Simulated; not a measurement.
## Electronic structure of C2H3ClO (SMILES C=C(O)Cl) in real space

```xyz
7

C    -0.1861    0.3877    0.7922
C    -0.2111   -0.1701   -0.4113
O     0.8339   -0.6338   -1.1168
Cl   -1.6679   -0.3928   -1.2922
H    -1.0956    0.7247    1.2633
H     0.7520    0.5126    1.3197
H     1.6362   -0.4964   -0.6007
```

Geometry: PBE0-D4/def2-TZVP.

These are results of an electronic-structure code, RKS PBE0-D4/def2-TZVPP, not measurements.

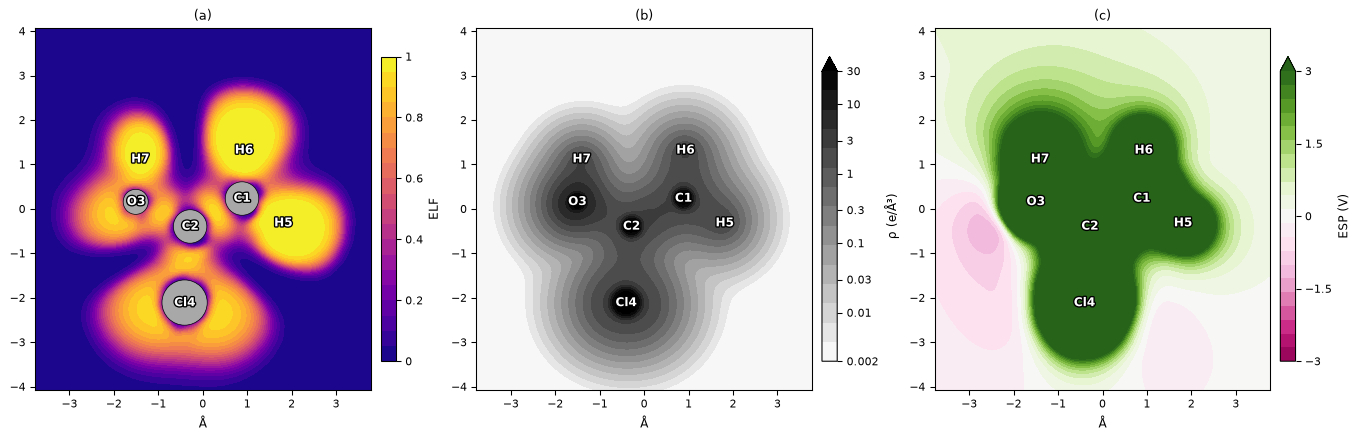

Figure 1. (a) electron localisation function; (b) total electron density; (c) electrostatic potential on the molecular plane. Grey discs cover the atomic cores in the ELF map.

What does the map show?

Answer. The section cuts through C, O, Cl and H sites. C–C (1.33 Å): ρ is about 2.4 e/Å³ halfway; the ELF peaks at about 0.95 between the atoms (a multiple bond). C–O (1.34 Å): the density is about 2.4 e/Å³ at the midpoint; the ELF peaks at about 0.85 between the atoms: a shared but strongly polarised pair. C–Cl (1.72 Å): ρ is about 1.5 e/Å³ halfway; the ELF peaks at about 0.90 between the atoms (a shared electron pair). O–H (0.96 Å): the density is about 3.8 e/Å³ at the midpoint; the ELF climbs to about 1 towards the hydrogen, as it does in any bond to H; an ordinary covalent bond to hydrogen. C–H (1.08 Å): the density is about 2.1 e/Å³ at the midpoint; the ELF climbs to about 1 towards the hydrogen: an ordinary covalent bond to hydrogen. The ELF also peaks beside Cl4 and O3, away from the bonds: lone-pair regions. In this plane, outside the dense part of the molecule, the potential is most negative (−1.2 V) near O3.

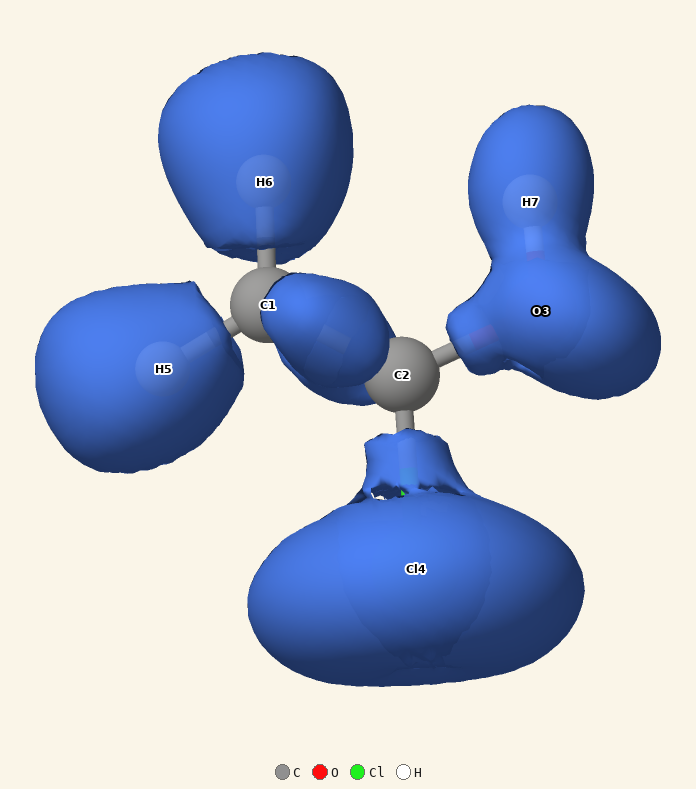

Figure 2. Isosurface of the ELF at 0.75 (blue), seen across its widest extent. Core shells and regions of very low density are left out.

Identify the bonds, lone pairs and shells in this picture.

Answer. The surface consists of one region between bonded C–C atoms (shared pairs), two regions around hydrogen nuclei, one region on Cl in which the atom's valence shell and bonds are merged and one joined region spread over several atoms (H, O), in which their bonds and any lone pairs are merged.

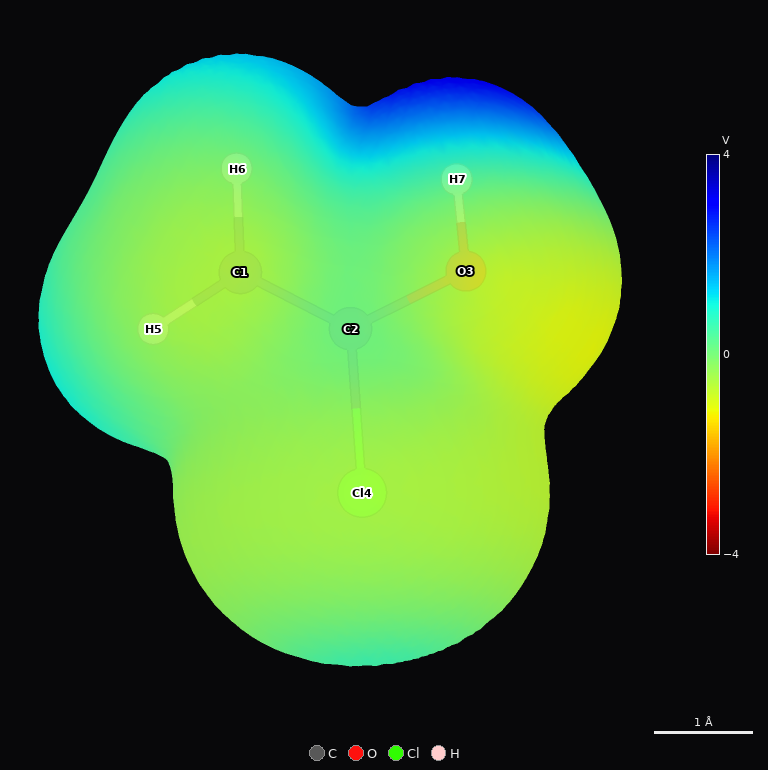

Figure 3. The molecular electrostatic potential painted on the density surface at 0.002 e/bohr³, seen at a tilt; the colour scale runs from red (negative) to blue (positive).

Which sites attract a positive test charge, and which a negative one?

Answer. A positive charge is drawn to the negative regions and a negative charge to the positive ones. The most negative region (about −1.1 V) lies over O3, the most positive (about +3.1 V) over H7. Cl4 shows a σ-hole: about +0.6 V at the tip opposite its bond, against about −0.5 V on its flanks. O3 is a likely acceptor of a hydrogen bond.

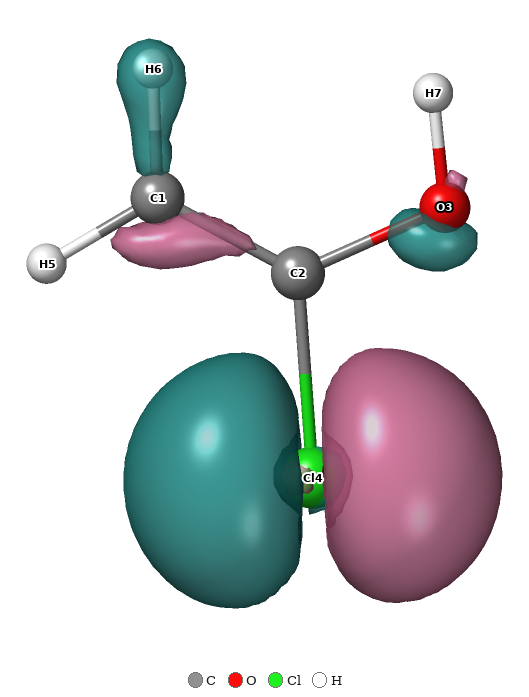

Figure 4. The HOMO−1 at ±0.15 Å⁻³ᐟ² (teal and pink are the two phases), seen across its widest extent.

Describe this orbital and give its energy.

Answer. Its weight (Hirshfeld) is mainly on Cl4 (about 85 %); it is symmetric in the molecular plane (an in-plane orbital: σ, lone-pair or in-plane π type); largely a lone pair of Cl4. Its energy is −9.21 eV.

Cost: the PBE0-D4/def2-TZVPP single point behind this (7 atoms in its input) needed 1.4 s (wall time) on 2 threads of Intel Xeon Platinum 8559C. Launch command: `dft run in.yaml --threads 2 --pin off --events-out ev --progress --plain --max-ram 4352MiB`. The host was shared, so the time is rough. The program was a development build.
